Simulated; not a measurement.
# O$_{2}$SSi: what the fields show

The calculation's input:

```
crystal:
  periodic: [false, false, false]
  atoms:
    - {symbol: O, position_ang: [-0.009529, 0.726096, 1.018275]}
    - {symbol: O, position_ang: [0.573536, -0.171315, -1.004172]}
    - {symbol: S, position_ang: [1.461622, 0.399903, 0.292770]}
    - {symbol: Si, position_ang: [-0.971339, 0.147285, -0.296552]}
basis:
  gaussian:
    orbitals: def2-TZVPD
magnetization:
  spin_polarized: false
hamiltonian:
  xc: {name: PBE0}
output: {forces: true, orbitals: {seedname: orbitals}}
```

Run with:

```sh
dft run input.yaml --threads 1 --pin off --max-ram 2610MiB --events-out events.jsonl --progress --plain --runs-dir runs
```

Geometry: PBE0-D3(BJ)/def2-SVP.

All numbers below come from an electronic-structure code, isolated molecule in a Gaussian basis; Kohn-Sham density functional theory, functional PBE0.

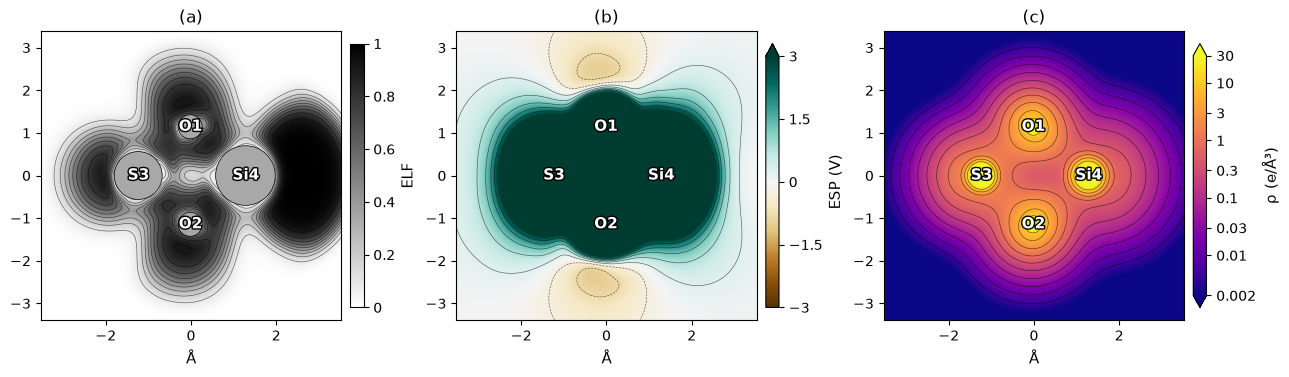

Figure 1. (a) electron localisation function; (b) molecular electrostatic potential; (c) electron density on the molecular plane. Grey discs cover the atomic cores in the ELF map.

Describe what can be read from this map.

Answer.
- The plane passes through O, S and Si nuclei.
- S–O (1.67 Å): the density is about 1.4 e/Å³ at the midpoint; the ELF peaks at about 0.80 between the atoms; a polar covalent bond.
- Si–O (1.73 Å): the density is about 1 e/Å³ at the midpoint; the ELF peaks at about 0.85 between the atoms: a shared but strongly polarised pair.
- The ELF also peaks beside O2, Si4, S3 and O1, away from the bonds: lone-pair regions.
- In this plane, outside the dense part of the molecule, the potential is most negative (−1.0 V) near O1 and O2.

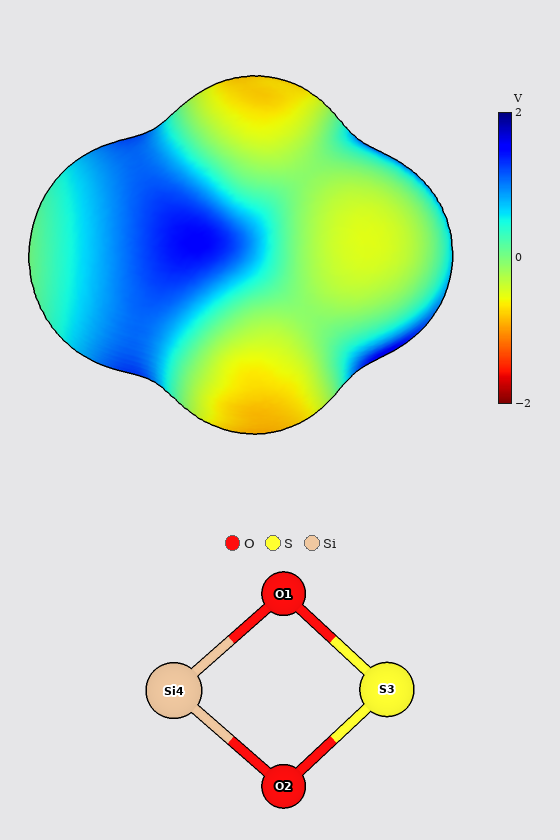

Figure 2. The molecular electrostatic potential painted on the density surface at 0.002 e/bohr³, seen across its widest extent; the colour scale runs from red (negative) to blue (positive). The bare structure is drawn below in the same view.

Where is the surface potential most negative and most positive?

Answer. The most negative region (about −0.9 V) lies over O1 and O2, the most positive (about +1.5 V) over S3 and Si4.

How polar is the molecule by this calculation?

Answer. Its dipole moment is 0.51 D.

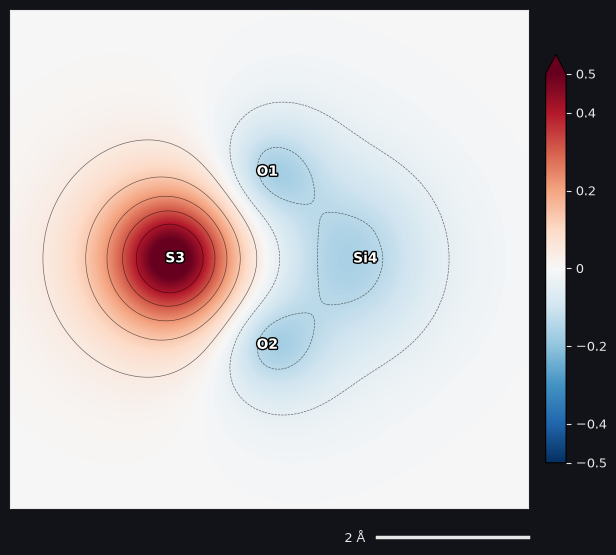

Figure 3. The HOMO on a plane 0.8 Å above the molecular plane (values in Å⁻³ᐟ²; the overall sign is arbitrary).

Describe this orbital and give its energy.

Answer. By Hirshfeld shares it lies mainly on S3 (about 70 %), Si4 (about 10 %), O2 (about 10 %) and O1 (about 10 %); it changes sign across the molecular plane (π type); π-bonding across O1–Si4 and O2–Si4. Its energy is −6.70 eV.

Run time: the run behind this (4 atoms in its input) took 13 s of wall time on one thread of AMD EPYC (Zen 3). The host was shared, and the program was a development build.
